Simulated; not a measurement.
# AlH5S (Al(H2S)H3) at wB97X/STO-3G

Aim: the electronic atomisation energy of AlH5S (Al(H2S)H3) at wB97X/STO-3G, from 4 runs. 

The results are computed with an electronic-structure code.

44 further runs of the same task are left out: 44 set aside as unsound or not needed.

### 1 The structure to begin with

The species is AlH5S (7 atoms), meant as a singlet with charge 0. SMILES: `[H][Al]([H])([H])<-[SH2]`. The shape comes from GFN2-xTB, which is rough for such elements, and wasn't checked as a minimum.

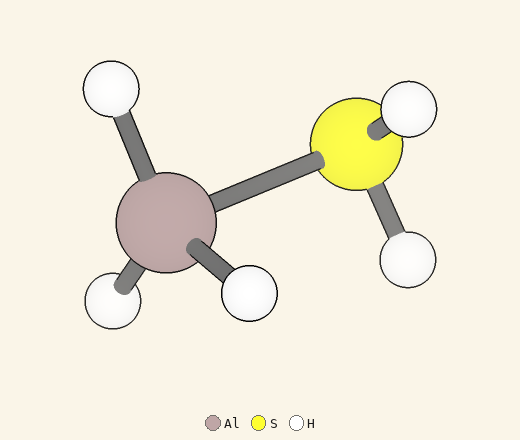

The structure, seen from a chosen angle (aluminium light grey, sulfur yellow, hydrogen white).

### 2 A single-point energy at wB97X/STO-3G

The input, input.yaml:

```yaml
basis:
  gaussian:
    orbitals: STO-3G
crystal:
  periodic: [false, false, false]
  atoms:
    - {symbol: Al, position_ang: [0.129800, -0.221970, -1.011590]}
    - {symbol: S, position_ang: [0.151830, -0.251940, 1.458910]}
    - {symbol: H, position_ang: [0.512600, 1.030130, 1.485280]}
    - {symbol: H, position_ang: [-1.145480, 0.049310, 1.476400]}
    - {symbol: H, position_ang: [1.682150, -0.187190, -1.188640]}
    - {symbol: H, position_ang: [-0.666140, 1.139260, -1.046260]}
    - {symbol: H, position_ang: [-0.664760, -1.557600, -1.174090]}
hamiltonian:
  xc: {name: wB97X}
accuracy: high
```

Command:

```
$ dft run input.yaml --threads 1 --pin off --max-ram 2610MiB --events-out events.jsonl --progress --plain --runs-dir runs
```

What it wrote:

```text
Warning: RAYON_NUM_THREADS=1 ignored (pool sized by the plan → 1); use --threads N
Functional definition: wB97X
  name "wB97X"
  parameter omega = 0.3/bohr
  parameter cx = 0.157706
  parameter cx1 = 0.726479
  parameter cx2 = 1.04760
  parameter cx3 = -5.70635
  parameter cx4 = 13.2794
  parameter css1 = -4.33879
  parameter css2 = 18.2308
  parameter css3 = -31.7430
  parameter css4 = 17.2901
  parameter cos1 = 2.37031
  parameter cos2 = -11.3995
  parameter cos3 = 6.58405
  parameter cos4 = -3.78132
  exchange = spin_sum(e_x_unif_sr(omega)*poly(b97_u_x, 1 - cx, cx1, cx2, cx3, cx4)) + cx*exact_x_sr(omega)
      + exact_x_lr(omega)
  correlation = spin_sum(e_c_pw_same_spin*poly(b97_u_same, 1, css1, css2, css3, css4))
      + integral(e_c_pw_opposite_spin*poly(b97_u_opposite, 1, cos1, cos2, cos3, cos4))
408 factors; integrals over basis functions are off by at most 1.4e-8 eV
171 factors; integrals over basis functions are off by at most 7.9e-10 eV
mean field evaluation 1: about -17312.1024 eV, gradient 1.5e1 eV
mean field evaluation 2: about -17313.0158 eV, gradient 4.1e0 eV
mean field evaluation 4: about -17313.0716 eV, gradient 6.4e-2 eV
mean field evaluation 8: about -17313.0157 eV, gradient 3.2e-4 eV
mean field evaluation 16: about -17313.0157 eV, gradient 1.9e-8 eV
mean field -17313.01572368 eV, -636.2415926617 hartree, gradient 1.9e-8 eV, S^2 0.000000; 0 other end points of the search recorded, 0 dependent functions left out
reference -17313.01572177 eV, -636.2415925914 hartree; 17, 17 occupied and 6, 6 virtual orbitals, 408 factors
Total energy: -17313.01572177 eV, -636.2415925914 hartree
```

Run time: 5.7 s. Hardware: 1 thread of Arm Neoverse V2, shared host; peak memory 0.29 GiB.

### 3 The Al atom at the same level

The input, run.yaml:

```yaml
basis:
  gaussian:
    orbitals: STO-3G
crystal:
  periodic: [false, false, false]
  atoms:
    - {symbol: Al, position_ang: [0.000000, 0.000000, 0.000000]}
magnetization:
  spin_polarized: true
  initial_magnetization: 1
accuracy: high
hamiltonian:
  xc: {name: wB97X}
```

Run the same way, it converges to -239.31015 Eh (log not shown).

### 4 The H atom, same level

The input, job.yaml:

```yaml
crystal:
  periodic: [false, false, false]
  atoms:
    - symbol: H
      position_ang: [0.000000, 0.000000, 0.000000]
basis:
  gaussian:
    orbitals: STO-3G
magnetization:
  spin_polarized: true
  initial_magnetization: 1
hamiltonian:
  xc: {name: wB97X}
accuracy: high
```

Run the same way, it converges to -0.46692 Eh (log not shown).

### 5 The S atom at the same level

The input, input.yaml:

```yaml
crystal:
  periodic: [false, false, false]
  atoms:
    - {symbol: S, position_ang: [0.000000, 0.000000, 0.000000]}
basis:
  gaussian:
    orbitals: STO-3G
magnetization:
  spin_polarized: true
  initial_magnetization: 2
hamiltonian:
  xc: {name: wB97X}
accuracy: high
```

Run the same way, it converges to -393.67757 Eh (log not shown).

### 6 What came out

At wB97X/STO-3G:

| quantity | value |
| --- | --- |
| molecule: total energy | -636.24159 Eh |
| Al atom: total energy | -239.31015 Eh |
| Al atom: ⟨S²⟩ | 0.750 |
| H atom: total energy | -0.46692 Eh |
| H atom: ⟨S²⟩ | 0.750 |
| S atom: total energy | -393.67757 Eh |
| S atom: ⟨S²⟩ | 2.000 |
| electronic atomisation energy | 25.015 eV |

In words: Taking the molecule apart into free atoms costs 25.01 eV (2414 kJ/mol), before zero-point energy and without spin-orbit coupling. In a minimal basis such a difference can be off by several eV, whatever the method.
